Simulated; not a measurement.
# CH$_{2}$AlNO$_{2}$ (SMILES O[C]1=[N][Al]1[OH]): what the fields show

The calculation's input:

```
crystal:
  periodic: [false, false, false]
  atoms:
    - { symbol: O, position_ang: [-0.7842, -0.5019, 1.9304] }
    - { symbol: C, position_ang: [-0.0308, -0.5019, 0.7882] }
    - { symbol: "N", position_ang: [1.0936, -0.9784, 0.1606] }
    - { symbol: Al, position_ang: [0.2572, 0.078, -0.8847] }
    - { symbol: O, position_ang: [-0.184, 0.9518, -2.459] }
    - { symbol: H, position_ang: [-0.5693, -0.958, 2.7466] }
    - { symbol: H, position_ang: [0.2786, 1.8425, -2.3278] }
basis:
  gaussian: { orbitals: def2-SVP }
hamiltonian:
  xc: pbe
relax:
  f_tol: 0.02
  max_steps: 40
scf:
  lower_state_search: "off"
output:
  orbitals: {}
```

Command:

```sh
dft run input.yaml --threads 1 --pin off --max-ram 2048MiB --backend cpu --events-out ev --progress --plain --runs-dir out
```

The fields are those of the relaxed geometry.

Method: RKS PBE/def2-SVP.

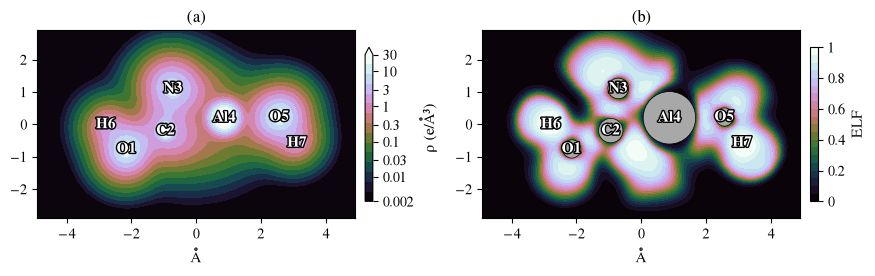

Figure 1. (a) electron density; (b) electron localisation function on the molecular plane. Grey discs cover the atomic cores in the ELF map.

**Read the bonding off the picture.**

- The plane passes through O, C, N, Al and H nuclei.
- C–N (1.32 Å): the density is about 2.5 e/Å³ at the midpoint; the ELF peaks at about 0.90 between the atoms, as expected for localised, covalent bonding.
- C–O (1.33 Å): ρ is about 2.5 e/Å³ halfway; the ELF peaks at about 0.90 between the atoms, as expected for a shared but strongly polarised pair.
- Al–O (1.70 Å): ρ at the midpoint is about 0.84 e/Å³; the ELF peaks at about 0.85 in the valence shell of O, 0.6 Å from its nucleus, and is about 0.35 at the midpoint.
- Al–N (1.82 Å): ρ at the midpoint is about 0.78 e/Å³; the ELF peaks at about 0.85 in the valence shell of N, 0.6 Å from its nucleus, and is about 0.50 at the midpoint.
- C–Al (1.86 Å): the density is about 0.65 e/Å³ at the midpoint; the ELF peaks at about 0.70 in the valence shell of C, 0.7 Å from its nucleus, and is about 0.40 at the midpoint.
- The ELF also peaks beside O1, O5 and N3, away from the bonds: lone-pair regions.

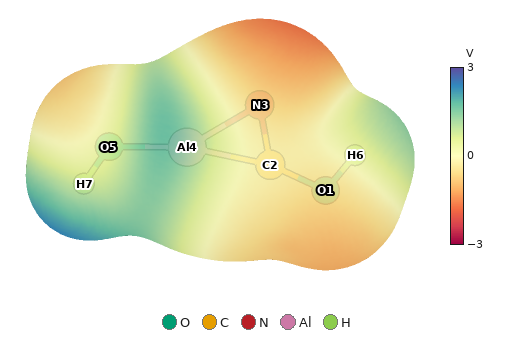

Figure 2. The molecular electrostatic potential painted on the density surface at 0.001 e/bohr³, seen across its widest extent; red is negative and blue positive.

**Describe the electrostatic potential map.**

The most negative region (about −1.7 V) lies over N3, the most positive (about +2.3 V) over H7. N3 is a likely acceptor of a hydrogen bond.

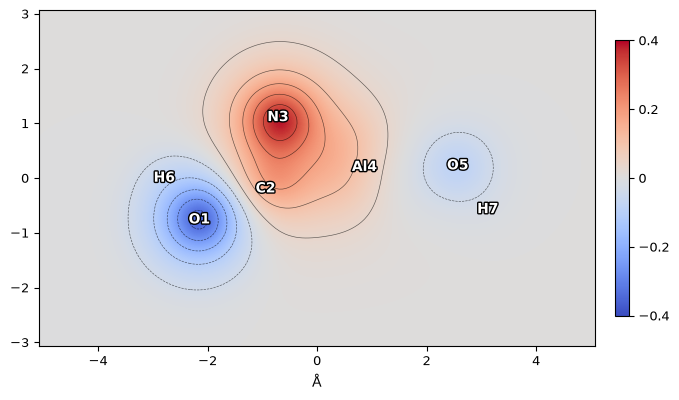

Figure 3. The HOMO−1 on a plane 0.8 Å above the molecular plane (values in Å⁻³ᐟ²; the overall sign is arbitrary).

**Describe this orbital and give its energy.**

By Hirshfeld shares it lies mainly on N3 (about 40 %), O1 (about 35 %) and C2 (about 15 %); it changes sign across the molecular plane (π type); π-bonding across C2–N3 and C2–Al4; π-antibonding (a node) across O1–C2. Its energy is −6.61 eV.

Time and hardware: the PBE/def2-SVP relaxation behind this (7 atoms in its input) took 29 s of wall time on one thread of Arm Neoverse V1, with a peak memory of 0.13 GiB. The host was shared with other jobs. The program was a development build.
